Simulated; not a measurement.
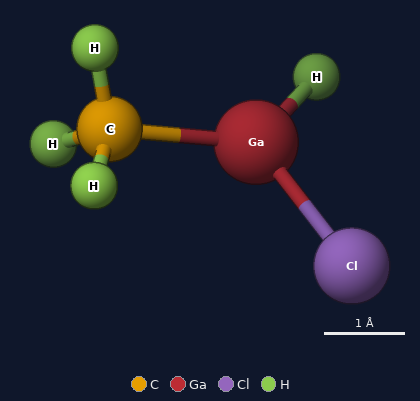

Fig. 1: The structure (ball-and-stick view, seen at a tilt). Sticks mark near contacts. Bond lengths as drawn: Cl–Ga 2.16 Å, C–Ga 1.95 Å, C–H 1.09 Å and Ga–H 1.56 Å.

Energy and gradient calculation, with input and output: CH4ClGa

CH4ClGa, set up with HISS/aug-pcseg-1, RKS, dispersion vv10, sfX2C.

The geometry comes from this level: PBE0-D4/def2-TZVP.

**Input file**
```yaml
crystal:
  periodic: [false, false, false]
  atoms:
    - symbol: C
      position_ang: [-0.730500, 0.588300, -0.200700]
    - symbol: Ga
      position_ang: [0.846300, -0.538100, 0.035700]
    - symbol: Cl
      position_ang: [0.865000, -1.794800, 1.792800]
    - symbol: H
      position_ang: [-0.435900, 1.637200, -0.283800]
    - symbol: H
      position_ang: [-1.418300, 0.473600, 0.636300]
    - symbol: H
      position_ang: [-1.245900, 0.318700, -1.126000]
    - symbol: H
      position_ang: [2.119300, -0.684800, -0.854300]
basis:
  gaussian:
    orbitals: aug-pcseg-1.json
    fitting:
      mean_field: cc-pVTZ-jkfit
total_charge: 0
magnetization:
  spin_polarized: false
hamiltonian:
  xc: {name: HISS}
  dispersion: vv10
  pseudopotentials:
    relativity: scalar
accuracy: low
output:
  forces: true
```

Command:
```bash
dft run molecule.yaml --threads 1 --pin off --max-ram 2610MiB --events-out events.jsonl --progress --plain --runs-dir runs
```

**Log**
```
Error: YAML parse error: error: line 28 column 15: hamiltonian.dispersion: `vv10` is not `none`, `rvv10`, `d3bj`, `d3bjatm`, `d4` or a map `{method: …, s8: …, a1: …, a2_bohr: …}` (numbers without units, a2 in bohr) or `{method: …, functional: …}`
  --> <input>:28:15
   |
26 | hamiltonian:
27 |   xc: {name: HISS}
28 |   dispersion: vv10
   |               ^ hamiltonian.dispersion: `vv10` is not `none`, `rvv10`, `d3bj`, `d3bjatm`, `d4` or a map `{method: …, s8: …, a1: …, a2_bohr: …}` (numbers without units, a2 in bohr) or `{method: …, functional: …}`
29 |   pseudopotentials:
30 |     relativity: scalar
   |
```

**Outcome**

```tsv
quantity	value
outcome	refused by the program
hardware	1 thread of Arm Neoverse V2, 24 GiB of memory available, shared host
```

**Diagnosis**

Some settings of this run were drawn to be unusual or wrong (xc set to HISS (from hf); dispersion set to vv10 (from none)). The program refused the input: “YAML parse error: error: line 28 column 15: hamiltonian.dispersion: `vv10` is not `none`, `rvv10`, `d3bj`, `d3bjatm`, `d4` or a map `{method: …, s8: …, a1: …, a2_bohr: …}` (numbers without units, a2 in bohr) or `{method: …, functional: …}` --> <input>:28:15 | 26 | hamiltonian: 27 | xc: {name: HISS} 28 | dispersion: …” The input asks for low accuracy.

The run behind this (7 atoms in its input) lasted 0.02 s of wall time on one thread of Arm Neoverse V2. The machine was shared, and the program was a development build.
